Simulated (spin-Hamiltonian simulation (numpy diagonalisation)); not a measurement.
# Zero-field µSR signal of a muon near ¹H

Without an applied field, a muon's spin precesses in the fields of nearby nuclear moments. The curve is computed for a muon at rest with two ¹H nuclei on opposite sides at 1.14 and 1.50 Å, averaged over a powder.

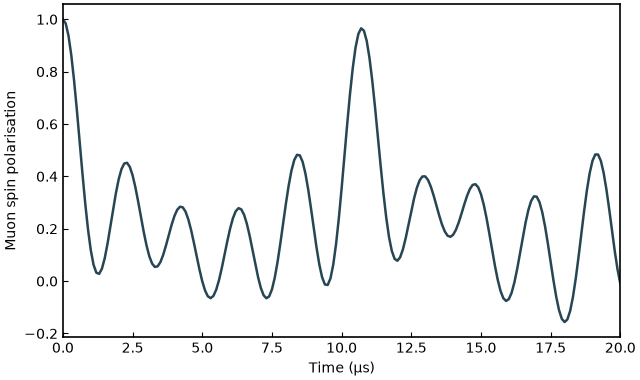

The polarisation first falls to 0.03 at 1.3 µs. The beat pattern contains several frequencies, the strongest near 0.47 and 0.09 MHz. They scale with the dipolar frequency (μ₀/4π) h γ_μ γ_n / r³, 0.262 MHz for the nearest ¹H nucleus, and so with 1/r³: with all distances 1 % longer the oscillation would be about 3 % slower. For this arrangement of nuclei a share of 0.26 doesn't oscillate.
